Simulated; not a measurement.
# An extra electron or hole in glassy Al2O3 (180 atoms), part 2 of 4

Aim: add and remove one electron in glassy Al2O3 (180 atoms), with atoms held and relaxed, and read trapping energy and localisation.

Kohn-Sham DFT, PBE, PAW (set soft_1), plane waves.

The cell: 72 Al and 108 O. The quench rate of 20 K/ps is many orders above laboratory rates. The network of bonds at the start is that of the classical potential that made the cell. The Brillouin zone is sampled at Γ only, in a cell whose shortest periodic width is 13 Å.

So far. Step 2 (Single point at the start): The r.m.s. force at the start is 0.96 eV/Å. Step 3 (Relaxation): The relaxation converged after 8 steps, 11.0 eV below its start, with a largest force component of 0.029 eV/Å.

### Step 4. Single point at the relaxed geometry

The electronic structure is read at the final geometry, in a run of its own.

Contents of input.yaml:

```yaml
crystal:
  lattice:
    - [12.5958, 0.0, 0.0]
    - [0.0, 12.5958, 0.0]
    - [0.0, 0.0, 12.5958]
  atoms:
    - { symbol: Al, position: [0.10801, 0.34635, 0.83573] }
    - { symbol: Al, position: [0.62816, 0.67616, 0.24104] }
    - { symbol: Al, position: [0.86429, 0.35844, 0.75667] }
    - { symbol: Al, position: [0.92712, 0.41649, 0.98235] }
    - { symbol: Al, position: [0.47346, 0.65772, 0.40372] }
    - { symbol: Al, position: [0.23001, 0.57131, 0.77563] }
    [... 168 atom lines left out ...]
    - { symbol: O, position: [0.20548, 0.88636, 0.39795] }
    - { symbol: O, position: [0.8767, 0.72812, 0.22137] }
    - { symbol: O, position: [0.46275, 0.84446, 0.20212] }
    - { symbol: O, position: [0.01012, 0.09322, 0.14323] }
    - { symbol: O, position: [0.00769, 0.92539, 0.99326] }
    - { symbol: O, position: [0.06859, 0.8374, 0.60536] }
kpoints:
  mp_grid: { grid: [1, 1, 1] }
hamiltonian:
  xc: pbe
  pseudopotentials: { kind: paw, paw: { folder: soft_1 } }
scf:
  occupations: { method: fixed }
output:
  forces: true
  stress: true
  populations: true
  dos:
    method: { smearing: { sigma: 0.15 } }
    de: 0.1
    projected: { site_lists: { Al: [Al], O: [O] } }
  eigenvalues: true
  write_density: true
  write_potential: true
  volumetric_format: npy
```

On the command line:

```console
dft run input.yaml --threads 4 --pin off --max-ram 15872MiB --backend cpu --events-out ev --progress --plain --runs-dir out
```

Numbers of over 12 decimals in the logs are rounded to 6 here.

Output:

```text
[...]
Crystal: 180 atoms, lattice volume = 1998.376 Å³
Basis set: ecut = 420 eV, 39127 PW (Γ), exchange–correlation on 180×180×180 points (8 copies of the dense FFT grid, shifted against one another)
Bands: 612, of which v1, the nominal top of the filled ones, is band 432 counted from 1 (431 counted from 0)
Symmetry: 1 space group operations
[...]
k-points: 1
[...]
SCF iter   1: F=—  HF=-100321.036406 eV  |F-HF|=—  |Δ(HF+E_count)|=         —  Δρ=1.28e-1  dr2=3.38e2  ethr=3.10e-3  ⟨swp⟩=5.0  Hψ=2096  notcnv=0  defer=175
[...]
SCF iter  13: F=-100229.329917 eV  HF=-100229.329917 eV  |F-HF|=1.54e-9  |Δ(HF+E_count)|=   1.20e-8  Δρ=6.75e-7  dr2=7.37e-9  ethr=1.16e-11  ⟨swp⟩=7.0  Hψ=3107  notcnv=0
SCF 1 converged in 13 iterations: F = -100229.329917 eV  dr2 = 7.37e-9
[...]
SCF converged after 13 iterations
Free energy (F): -100229.329917 eV
[...]
Internal energy: -100229.329917 eV  (E = F + TS)
E sigma→0 (E₀):  -100229.329917 eV
Fermi energy:    5.141852 eV
[...]
--- Forces (eV/Å), atoms counted from 1 ---
  atom   1  Al    -0.00179295    -0.00767770     0.01287647
  atom   2  Al     0.00529797     0.00890997    -0.01723581
  atom   3  Al     0.01140342    -0.00775365     0.01651886
  atom   4  Al    -0.00116275    -0.00436981     0.00963423
  atom   5  Al    -0.00345458     0.00568865     0.01187822
  atom   6  Al    -0.00151275    -0.01081979    -0.00586083
  atom   7  Al    -0.00150910    -0.00011832     0.00459729
  atom   8  Al    -0.00717196    -0.00296963    -0.00627615
  atom   9  Al    -0.00484866    -0.00076842     0.00901735
  atom  10  Al    -0.00439654    -0.00694690    -0.00119060
  atom  11  Al    -0.00706907    -0.00577260     0.00265653
  atom  12  Al    -0.00155028     0.00938728    -0.00561950
  atom  13  Al     0.00465992    -0.00058021     0.00621576
  atom  14  Al    -0.00060918     0.00500890     0.00074903
[...]
atom 179  O      0.00102884     0.00174657    -0.00493863
  atom 180  O      0.00486032     0.00534001    -0.00109043
  max |Σ_I F_I| component: 9.31e-5 eV/Å
--- Stress (GPa, compression-positive) ---
        2.113568      -0.711873       0.873770
       -0.711873      -0.226061      -0.232632
        0.873769      -0.232638      -0.048363
  P = ⅓ Tr σ = 0.6130 GPa (6.130 kbar)
--- Band table (eV) ---
[...]
--- Löwdin populations: 180 sites ---
  site symbol       q [e]
     0     Al      1.6136
     1     Al      1.6438
     2     Al      1.6558
[...]
179      O      6.8395
  spilling = 0.008187 (of n_electrons = 864.000000)
```

The job ended after 78 s (4 threads of Arm Neoverse V1, shared host; peak memory 3.1 GiB; 5.1 min of CPU time).

The run gave:

* free energy: -100229.3299 eV
* free energy per atom: -556.8296 eV/atom
* SCF cycles: 13
* pressure: 0.613 GPa
* r.m.s. force component: 0.00681 eV/Å
* longest force: 0.03859 eV/Å
* Fermi energy: 5.142 eV
* gap (highest filled to lowest empty level): 3.425 eV
* spilling of the projection: 0.008187

Löwdin charges by element and coordination (they lack the spilled electrons, 0.039 e an atom on average):

```
element  coordination  atoms  mean charge (e)  spread   least    most
     Al           all     72             1.34  0.0231    1.25    1.39
     Al             4     45             1.35  0.0177    1.31    1.39
     Al             5     26             1.33  0.0183    1.29    1.36
     Al             6      1             1.25       0    1.25    1.25
      O           all    108           -0.829  0.0167  -0.877  -0.792
      O             2     12           -0.862  0.0092  -0.877  -0.847
      O             3     92           -0.825   0.012  -0.849  -0.792
      O             4      4           -0.811  0.0036  -0.813  -0.805
```

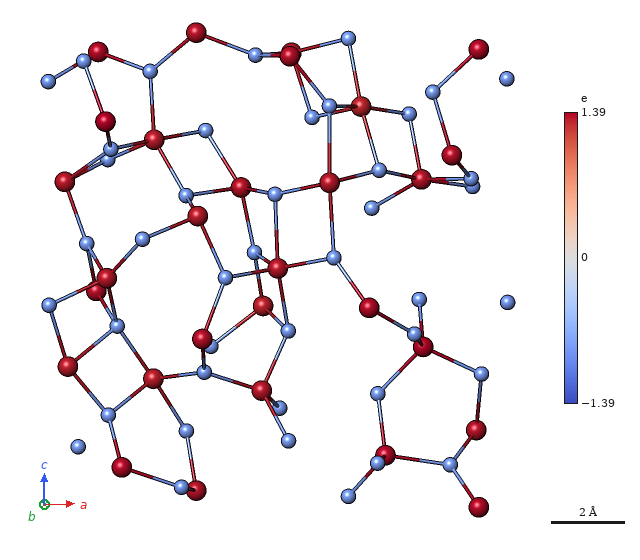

Atoms coloured by Löwdin charge. Drawn is a slice 4 Å thick, seen along the normal of the ac plane. Bonds to atoms that aren't drawn are left out.

Density of states as counts of states in windows of 1 eV (from the Fermi level), total and the larger projections:

```
from (eV)  to (eV)  total    O p  Al p
      -14       -8    0.0    0.0   0.0
       -8       -7    0.5    0.4   0.0
       -7       -6   51.4   38.4   3.5
       -6       -5   74.9   56.9   8.1
       -5       -4   92.7   73.9  12.7
       -4       -3  111.7   95.2  11.6
       -3       -2  123.4  112.1   7.5
       -2       -1  120.6  114.2   3.5
       -1        0   70.5   67.4   1.7
        0        1    2.4    2.3   0.0
        1        3    0.0    0.0   0.0
        3        4    2.0    0.0   0.1
        4        5    2.7    0.4   0.9
```

With fixed occupations the program's Fermi level is the highest filled level; weight inside the gap is the broadening of levels at its edges.

Between -20 and -14 eV lie 216 more states.

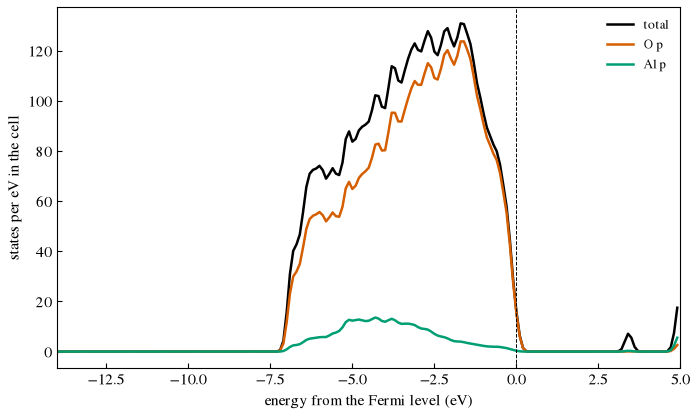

Total and projected density of states, with the broadening of the input.

The levels nearest the highest filled one (over half full), pooled over k-points and spins:

```
level less the highest filled one (eV)  occupation
                                -0.270           2
                                -0.256           2
                                -0.200           2
                                -0.188           2
                               -0.0928           2
                                     0           2
                                  3.43           0
                                  4.90           0
                                  5.00           0
                                  5.04           0
                                  5.11           0
                                  5.20           0
```

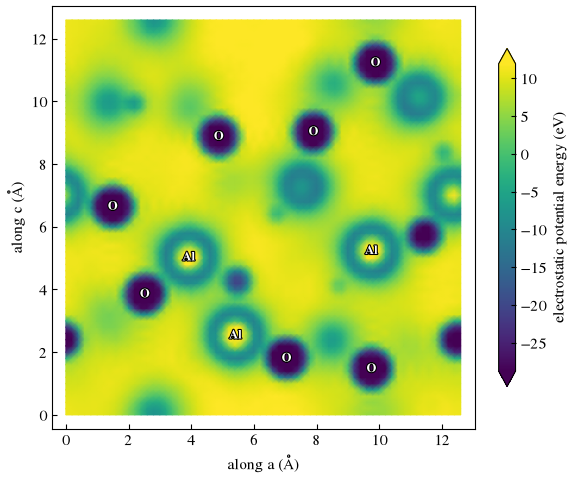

Electrostatic potential energy in the ac plane at fractional y = 0.254, with atoms of Al and O within 0.2 Å of it. With pseudopotentials it is smooth inside the atoms' cores, unlike the true potential. The map starts off the cell's origin, so that atoms lie inside it.

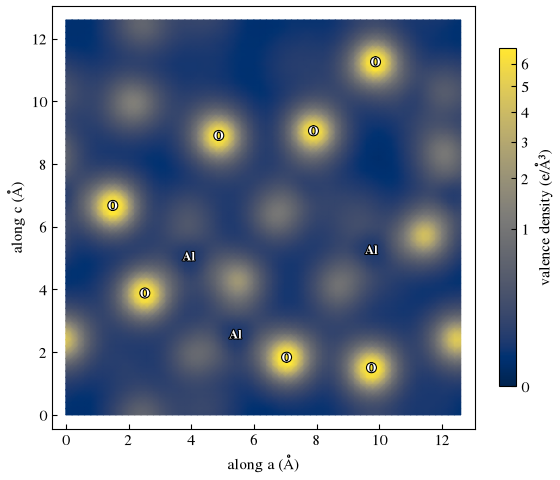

Valence density in the ac plane at fractional y = 0.254, with atoms of Al and O within 0.2 Å of it. It is the smooth field of the valence electrons, not physical close to the nuclei. The map starts off the cell's origin, so that atoms lie inside it. The colour scale is stretched toward low values.

Between filled and empty levels lie 3.43 eV (at Γ alone); a semilocal functional tends to put such gaps too low. In a disordered cell it changes from sample to sample, and tail or defect levels can set it. Mean Löwdin charges: Al +1.34, O -0.83 e (they miss 0.82 % of the electrons, so they add up to more than the cell's charge).

### Step 5. An extra electron, atoms held

The electron count changes by one with the atoms held: a vertical process, on a uniform background, with spin and a narrow Fermi–Dirac smearing. Its energy against the neutral cell hangs on the program's zero of potential.

Contents of input.yaml:

```yaml
crystal:
  lattice:
    - [12.5958, 0.0, 0.0]
    - [0.0, 12.5958, 0.0]
    - [0.0, 0.0, 12.5958]
  atoms:
    [... the 180 atom lines of step 4 ...]
total_charge: -1
kpoints:
  mp_grid: { grid: [1, 1, 1] }
hamiltonian:
  xc: pbe
  pseudopotentials: { kind: paw, paw: { folder: soft_1 } }
scf:
  occupations: { method: fermi_dirac, width: 0.01 }
  lower_state_search: "off"
output:
  forces: true
  stress: true
  populations: intrinsic
  dos:
    method: { smearing: { sigma: 0.1 } }
    de: 0.1
    projected: { site_lists: { Al: [Al], O: [O] } }
  eigenvalues: true
  write_density: true
  write_potential: true
  volumetric_format: npy
magnetization:
  spin_polarized: true
  initial_magnetization: 1
```

Output:

```text
[...]
Crystal: 180 atoms, lattice volume = 1998.376 Å³
Basis set: ecut = 420 eV, 39127 PW (Γ), exchange–correlation on 180×180×180 points (8 copies of the dense FFT grid, shifted against one another)
Bands: 613, of which v1, the nominal top of the filled ones, is band 433 counted from 1 (432 counted from 0)
Symmetry: 1 space group operations
[...]
k-points: 1
[...]
Starting moments: Σ|m| = 1 μB on 180 of 180 sites
[...]
SCF iter   1: F=—  HF=-100308.345459 eV  |F-HF|=—  |Δ(HF+E_count)|=         —  Δρ=6.31e-2 (↑6.26e-2 ↓6.31e-2)  dr2=3.25e2  dr2_m=1.57e-3  M=1.000 μB ∫|m|=1.002 μB  β_m=1.00  ethr=3.10e-3  ⟨swp⟩=6.0  Hψ=5264  notcnv=0  defer=82
[...]
spin=Collinear: Resta preconditioning applied to the charge; magnetization (m = ρ↑ − ρ↓) channel mixes plain (no charge-response kernel on spin).
SCF iter   2: F=—  HF=-100237.870213 eV  |F-HF|=—  |Δ(HF+E_count)|=         —  Δρ=2.76e-2 (↑2.76e-2 ↓2.76e-2)  dr2=7.19e1  dr2_m=5.34e-4  M=0.534 μB ∫|m|=0.572 μB  β_m=0.30  ethr=3.10e-3  ⟨swp⟩=2.0  Hψ=2288  notcnv=0  defer=348
[...]
SCF iter   7: F=—  HF=-100220.770578 eV  |F-HF|=—  |Δ(HF+E_count)|=   6.46e-2  Δρ=3.16e-4 (↑2.94e-4 ↓3.16e-4)  dr2=6.95e-3  dr2_m=4.98e-5  M=0.398 μB ∫|m|=0.426 μB  β_m=0.30  ethr=6.12e-6  ⟨swp⟩=3.0  Hψ=1552  notcnv=0  defer=348
[...]
spin-set hold released at iteration 7 (site moments contracting): the magnetisation degrees of freedom join the quasi-Newton model from the next iteration; the mixer history was flushed
SCF iter   8: F=—  HF=-100220.773864 eV  |F-HF|=—  |Δ(HF+E_count)|=   3.29e-3  Δρ=2.29e-4 (↑2.12e-4 ↓2.29e-4)  dr2=4.16e-3  dr2_m=3.30e-5  M=0.382 μB ∫|m|=0.409 μB  β_m=0.65  ethr=8.03e-7  ⟨swp⟩=2.0  Hψ=894  notcnv=0  defer=348
[...]
SCF iter  18: F=-100220.781595 eV  HF=-100220.781595 eV  |F-HF|=3.49e-10  |Δ(HF+E_count)|=   3.65e-8  Δρ=2.30e-7 (↑2.30e-7 ↓2.23e-7)  dr2=3.81e-9  dr2_m=5.78e-12  M=0.000 μB ∫|m|=0.000 μB  ethr=6.55e-12  ⟨swp⟩=5.0  Hψ=6226  notcnv=0
WARN: the starting moments were not kept: the SCF closed with an absolute magnetisation of 1.0e-5 μB, where they sum to 1 μB in size (180 sites). That is at most 0.1 of that sum. Measured as dr2_m measures the in/out step, that magnetisation stands 1.2e-12 eV from none, [...]
SCF 1 converged in 18 iterations: F = -100220.781595 eV  dr2 = 3.81e-9
[...]
SCF converged after 18 iterations
Magnetization: 0.0000 μB (432.5000 up, 432.5000 down)
Absolute magnetization: 0.0000 μB (∫|ρ↑−ρ↓|, with the PAW one-centre terms)
[...]
Per-site moments (μB) at R_I (Å): [(2.4584595652312212e-9, 0.726348), (-1.7391133467673766e-9, 0.731091), (-3.9592104074140655e-9, 0.727111), (-4.129259998164002e-9, 0.723739), (-3.960028174727098e-9, 0.713905), [...]
Free energy (F): -100220.781595 eV
[...]
Internal energy: -100220.767732 eV  (E = F + TS)
E sigma→0 (E₀):  -100220.774664 eV
Entropy (-TS):   -0.013863 eV (-0.077 meV/atom)
Fermi energy:    8.556515 eV
[...]
--- Forces (eV/Å), atoms counted from 1 ---
  atom   1  Al     0.01534988    -0.02360820     0.03632088
  atom   2  Al     0.00921207    -0.01305488    -0.05198800
  atom   3  Al     0.00076441    -0.03731461     0.05820419
  atom   4  Al    -0.00625879     0.00810671     0.01806798
  atom   5  Al     0.03088213    -0.00998124    -0.01228094
  atom   6  Al     0.03429528    -0.04951492     0.04408875
  atom   7  Al    -0.01881784     0.00425582     0.03077393
  atom   8  Al     0.01672555    -0.03198800    -0.02712477
  atom   9  Al     0.00366091     0.00298152     0.06171726
  atom  10  Al    -0.05091552    -0.04748030    -0.02438126
  atom  11  Al     0.02499382     0.01125595     0.04547816
  atom  12  Al     0.02324119     0.00568225    -0.06452438
  atom  13  Al     0.00734562     0.03092367     0.02549852
  atom  14  Al     0.03472042    -0.00250924    -0.00388147
[...]
atom 179  O     -0.01951718     0.00235804    -0.00159219
  atom 180  O      0.00440266     0.00592293     0.00062999
  max |Σ_I F_I| component: 6.51e-5 eV/Å
--- Stress (GPa, compression-positive) ---
        2.291711      -0.713847       0.847851
       -0.713847      -0.026734      -0.238281
        0.847850      -0.238288       0.140020
  P = ⅓ Tr σ = 0.8017 GPa (8.017 kbar)
--- Band table (eV) ---
[...]
--- intrinsic populations: 180 sites ---
  site symbol       q [e]    m [muB]
     0     Al      1.6361     0.0000
     1     Al      1.6632     0.0000
     2     Al      1.6740    -0.0000
[...]
179      O      6.9039     0.0000
  spilling = -0.000000 (of n_electrons = 865.000000)
```

Elapsed: 3.2 min, on 4 threads; peak memory 5.6 GiB; 13 min of CPU time.

The program notes that starting moments were not kept.

An extra electron, atoms held: the energy stands 8.55 eV above that of the reference. An odd electron should give 1 μB; this run ended with the carrier shared between both spins.

The levels nearest the highest filled one (over half full), pooled over k-points and spins:

```
level less the highest filled one (eV)  occupation
                                 -3.46           1
                                 -3.46           1
                                     0         0.5
                                     0         0.5
                                  1.49           0
                                  1.49           0
                                  1.57           0
                                  1.57           0
```

### Step 6. An extra electron, atoms relaxed

The atoms now respond to the charge; the energy gained comes from screening by the atoms, from trapping if the charge localises, and from any strain left in the reference.

input.yaml, the sections that differ from step 5:

```yaml
output:
  forces: true
relax:
  f_tol: 0.05
  max_steps: 90
# crystal, total_charge, kpoints, hamiltonian, scf, magnetization: as in step 5
```

Output:

```text
[...]
Crystal: 180 atoms, lattice volume = 1998.376 Å³
Basis set: ecut = 420 eV, 39127 PW (Γ), exchange–correlation on 180×180×180 points (8 copies of the dense FFT grid, shifted against one another)
Bands: 613, of which v1, the nominal top of the filled ones, is band 433 counted from 1 (432 counted from 0)
Symmetry: 1 space group operations
[...]
k-points: 1
[...]
Starting moments: Σ|m| = 1 μB on 180 of 180 sites
[...]
SCF iter   1: F=—  HF=-100308.345459 eV  |F-HF|=—  |Δ(HF+E_count)|=         —  Δρ=6.31e-2 (↑6.26e-2 ↓6.31e-2)  dr2=3.25e2  dr2_m=1.57e-3  M=1.000 μB ∫|m|=1.002 μB  β_m=1.00  ethr=3.10e-3  ⟨swp⟩=6.0  Hψ=5264  notcnv=0  defer=82
[...]
SCF iter  15: F=-100220.781592 eV  HF=-100220.781591 eV  |F-HF|=3.65e-7  |Δ(HF+E_count)|=   1.78e-5  Δρ=3.58e-6 (↑3.58e-6 ↓3.56e-6)  dr2=4.09e-7  dr2_m=1.27e-7  M=0.050 μB ∫|m|=0.053 μB  ethr=8.37e-11  ⟨swp⟩=1.0  Hψ=3630  notcnv=0
[...]
SCF 1 converged in 15 iterations: F = -100220.781592 eV  dr2 = 4.09e-7
[...]
relax step   1: F+E_penalty+E_count = -100220.78159165 eV  Δ(F+E_penalty+E_count) = +0.000e0 eV  max|allowed force component| = 7.867e-2 eV/Å  Δτ_max = 0.0000 Å  (15 SCF iters, dr2 threshold 6.25e-5 eV, accepted)
[...]
Starting moments: Σ|m| = 1 μB on 180 of 180 sites; this step starts from the density that it was given
[...]
SCF iter   1: F=—  HF=-100220.787294 eV  |F-HF|=—  |Δ(HF+E_count)|=         —  Δρ=1.33e-4 (↑1.32e-4 ↓1.33e-4)  dr2=1.71e-3  dr2_m=1.34e-7  M=0.050 μB ∫|m|=0.053 μB  β_m=0.30  ethr=1.81e-7  ⟨swp⟩=2.0  Hψ=3086  notcnv=0  defer=348
[...]
spin=Collinear: Kerker preconditioning applied to the charge; magnetization (m = ρ↑ − ρ↓) channel mixes plain (no charge-response kernel on spin).
SCF iter   2: F=—  HF=-100220.787117 eV  |F-HF|=—  |Δ(HF+E_count)|=   1.77e-4  Δρ=9.81e-5 (↑9.77e-5 ↓9.81e-5)  dr2=1.16e-3  dr2_m=1.11e-7  M=0.048 μB ∫|m|=0.051 μB  β_m=0.65  ethr=1.81e-7  ⟨swp⟩=1.0  Hψ=878  notcnv=0  defer=348
[...]
SCF iter  11: F=-100220.787374 eV  HF=-100220.787374 eV  |F-HF|=5.88e-8  |Δ(HF+E_count)|=   7.28e-8  Δρ=4.93e-7 (↑4.93e-7 ↓4.83e-7)  dr2=9.18e-8  dr2_m=2.05e-10  M=0.002 μB ∫|m|=0.002 μB  ethr=1.16e-11  ⟨swp⟩=2.0  Hψ=2804  notcnv=0
the starting moments were not kept: the SCF closed with an absolute magnetisation of 2.4e-3 μB, where they sum to 1 μB in size (180 sites). That is at most 0.1 of that sum. Measured as dr2_m measures the in/out step, that magnetisation stands 1.5e-8 eV from none, at or under the dr2_threshold of 1.0e-7 eV: it is no larger than a step whose dr2_m would equal this threshold.
SCF 2 converged in 11 iterations: F = -100220.787374 eV  dr2 = 9.18e-8
[...]
relax step   2: F+E_penalty+E_count = -100220.78737378 eV  Δ(F+E_penalty+E_count) = -5.782e-3 eV  max|allowed force component| = 4.365e-2 eV/Å  Δτ_max = 0.0048 Å  (11 SCF iters, accepted)
SCF converged after 11 iterations
Magnetization: 0.0023 μB (432.5011 up, 432.4989 down)
Absolute magnetization: 0.0024 μB (∫|ρ↑−ρ↓|, with the PAW one-centre terms)
[...]
Per-site moments (μB) at R_I (Å): [(4.508854725944343e-6, 0.726615), (3.1763615390907534e-6, 0.731084), (2.341626751485343e-6, 0.727400), (3.6814974280092058e-6, 0.723987), (1.6776273627515994e-6, 0.714091), [...]
Free energy (F): -100220.787374 eV
[...]
Internal energy: -100220.773511 eV  (E = F + TS)
E sigma→0 (E₀):  -100220.780442 eV
Entropy (-TS):   -0.013863 eV (-0.077 meV/atom)
Fermi energy:    8.549696 eV
[...]
--- Forces (eV/Å), atoms counted from 1 ---
  atom   1  Al     0.01278896    -0.00870774     0.01752073
  atom   2  Al     0.00247031    -0.00093589    -0.02984403
  atom   3  Al     0.00468750    -0.01941657     0.02507425
  atom   4  Al    -0.00023059     0.00739409     0.00893621
  atom   5  Al     0.01385333    -0.00838584    -0.00387802
  atom   6  Al     0.01395027    -0.02173395     0.02415556
  atom   7  Al    -0.00837740     0.00011187     0.01840767
  atom   8  Al     0.00996305    -0.01954748    -0.01363766
  atom   9  Al     0.00292950    -0.00371251     0.02607266
  atom  10  Al    -0.03166410    -0.02466972    -0.00614215
  atom  11  Al     0.01234211     0.00155390     0.02503237
  atom  12  Al     0.00793361     0.01009250    -0.02925722
  atom  13  Al     0.00499551     0.01794949     0.01001052
  atom  14  Al     0.02310322    -0.00176601    -0.00470409
[...]
atom 179  O     -0.01618988     0.00388236    -0.00365599
  atom 180  O     -0.00023751     0.00889781     0.00041983
  max |Σ_I F_I| component: 8.52e-5 eV/Å
--- Relaxed structure (2 steps of the walk, 2 accepted, 0 SCFs on fresh bases) ---
  F+E_penalty+E_count = -100220.78737378 eV   max|allowed force component| = 4.365e-2 eV/Å
  atoms:
    - { symbol: Al, position: [0.108027, 0.346360, 0.835699] }
    - { symbol: Al, position: [0.628156, 0.676198, 0.241007] }
    - { symbol: Al, position: [0.864305, 0.358397, 0.756633] }
    - { symbol: Al, position: [0.927098, 0.416545, 0.982304] }
[...]
- { symbol: O, position: [0.068665, 0.837442, 0.605430] }
```

Wall time 3.4 min (4 threads); peak memory 5.5 GiB.

The relaxation converged after 2 steps, 0.00578 eV below its start, with a largest force component of 0.044 eV/Å.

An extra electron, atoms relaxed: the energy stands 8.54 eV above that of the reference. An odd electron should give 1 μB; this run ended with the carrier shared between both spins.

(Part 2 of 4 ends here.)

[Logs are printed without paths, hosts, clocks, repeated set-up lines and the standing remarks that a program may print on its own settings, such as how far it seeks lower states.]

[Hosts, paths, dates, database ids (printed as entryN), source tags and the programs' standing remarks are cut or masked in the printed files.]
